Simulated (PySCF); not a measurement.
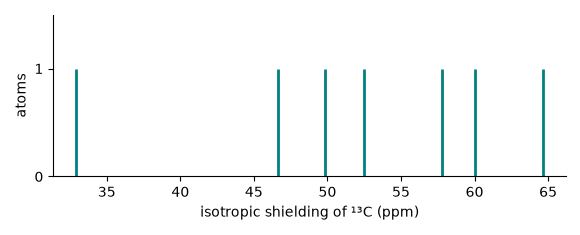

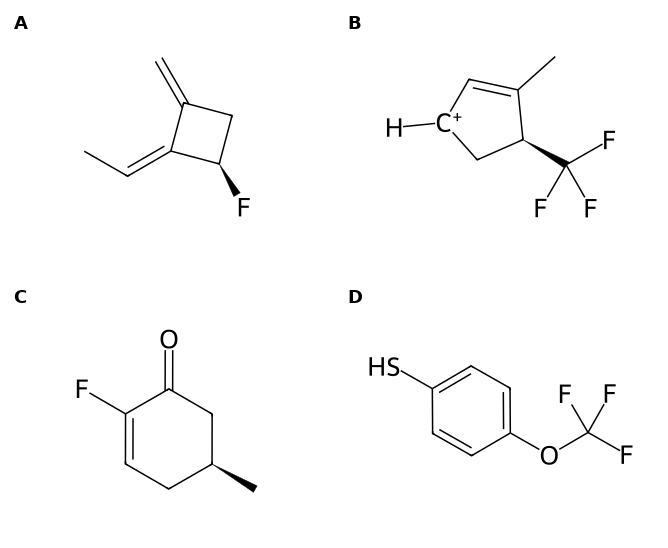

The sticks are computed shieldings of one of the molecules, for one fixed geometry (PBE0-D3(BJ)/def2-SVP) with near-equal lines merged to their mean. Low shielding means a high chemical shift. Method: GIAO PBE0/pcSseg-1 NMR shielding, non-relativistic, IEF-PCM acetone (PySCF 2.14.0).

### Which molecule gives this pattern?

D, `FC(F)(F)Oc1ccc(S)cc1`. Its 7 C atoms give lines at 32.9, 46.7, 49.9, 52.5, 57.8, 60.0, 64.6 ppm.

Run times: 4 timed runs behind this (PBE0/pcSseg-1 NMR shielding; inputs of 17 to 18 atoms) took 52 s to 1.7 min of wall time each, on one thread (processor not recorded).
